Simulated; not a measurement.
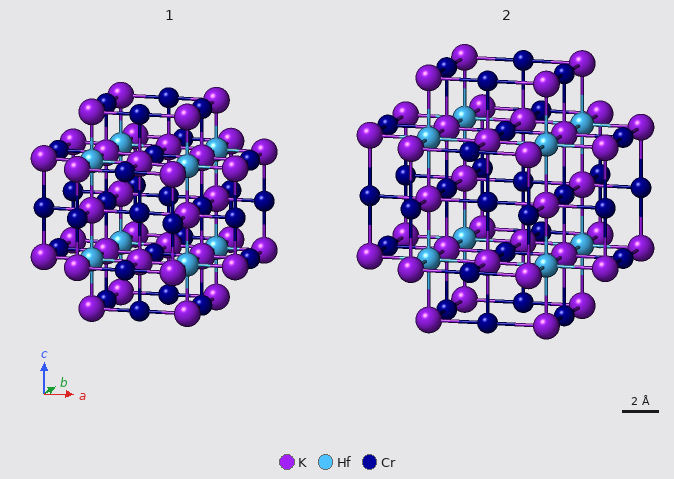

Two geometries of crystalline K₃HfCr₃ (built on the Ca3PCl3 type) (coarse preliminary run), drawn at one scale. One is the start of a relaxation, the other its converged end. The picture is a ball-and-stick view of the cell of the calculation, seen slightly off an axis.

These are results of DFT PBE, scalar-relativistic, plane waves, PAW, not measurements. Settings: plane-wave cutoff 420 eV; k-point mesh 4 × 4 × 4; occupations gaussian; smearing width 0.1 eV; collinear spin; cell and atoms relaxed; force threshold 0.04 eV/Å; at most 70 steps.

Which one is relaxed?

Structure 2 is the relaxed one. Case: Ca3PCl3 type (Pm-3m, No. 221). The atoms keep their places relative to the cell (all moves are under 0.005 Å). The volume changes by +86.4 %, with a = b = c 5.581 → 6.868 Å (+23.1 %). Among the contacts that change: Hf–K 2.790 → 3.434 Å, Cr–K 2.790 → 3.434 Å. The space group stays Pm-3m (No. 221). After 5 accepted moves (7 points after the start) the energy has fallen by 3.949 eV per cell of the calculation. All forces vanish by symmetry, so only the cell relaxes. Pressure: 13.06 GPa at the start and 0.29 GPa at the end. The SCF was repeated twice at an unchanged geometry on a basis and grid sized afresh for the cell, which shifted the energy by 0.323 eV per cell of the calculation at most.

Timing: the PBE cell relaxation behind this (7 atoms in its input) took 4 min on one thread of Arm Neoverse V1, with a peak memory of 0.76 GiB. The command was `dft run input.yaml --threads 1 --pin off --max-ram 2560MiB --backend cpu --events-out ev --progress --plain --runs-dir out`. The host was shared with other jobs. The program was a development build.
